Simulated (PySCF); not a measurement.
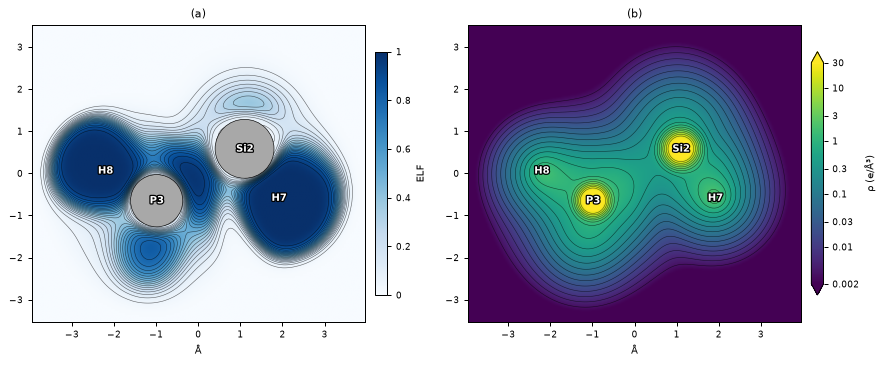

The picture shows: H7NPSi (charge +1). (a) electron localisation function; (b) electron density on the plane of atoms P3, Si2 and H7. Grey discs cover the atomic cores in the ELF map.

Geometry: GFN2-xTB, MD frame at 250 fs, 300 K.

All numbers below come from PBE0/pcSseg-1, SCF density, gas phase, non-relativistic in PySCF 2.14.0.

Input file:

```
{"job": {"kind": "nmr", "xc": "PBE0", "basis": "pcSseg-1", "pop": false}, "charge": 1, "multiplicity": 1}
N     -1.753000    -0.503000     0.073200
Si    -0.864900     0.947100    -0.232200
P      1.295900    -0.065600     0.198300
H     -1.470800    -1.337200    -0.448900
H     -2.645500    -0.642700     0.490700
H     -0.608800     1.571300    -1.527200
H     -0.791200     1.836500     0.885600
H      1.836900    -0.963500    -0.754500
H      1.223600    -0.951600     1.235700
H      2.434000     0.681700     0.545500
```

Run with:

```sh
OMP_NUM_THREADS=1 python probes_run.py task.json out
```

What do the fields say about this system?

Atoms in the plane: Si, P and H. Si–P (2.42 Å): the density is about 0.54 e/Å³ at the midpoint, with its minimum of 0.43 e/Å³ about 0.8 Å from Si; the ELF peaks at about 1 between the atoms; localised, covalent bonding. Si–H (1.43 Å): the density is about 0.88 e/Å³ at the midpoint; the ELF climbs to about 1 towards the hydrogen, as it does in any bond to H.

Time and hardware: the PBE0/pcSseg-1 NMR shielding run behind this (10 atoms in its input) needed 6 s (wall time) on one thread of Intel Xeon Platinum 8581C, with a peak memory of 0.46 GiB. The host was shared with other jobs, which can slow a run.
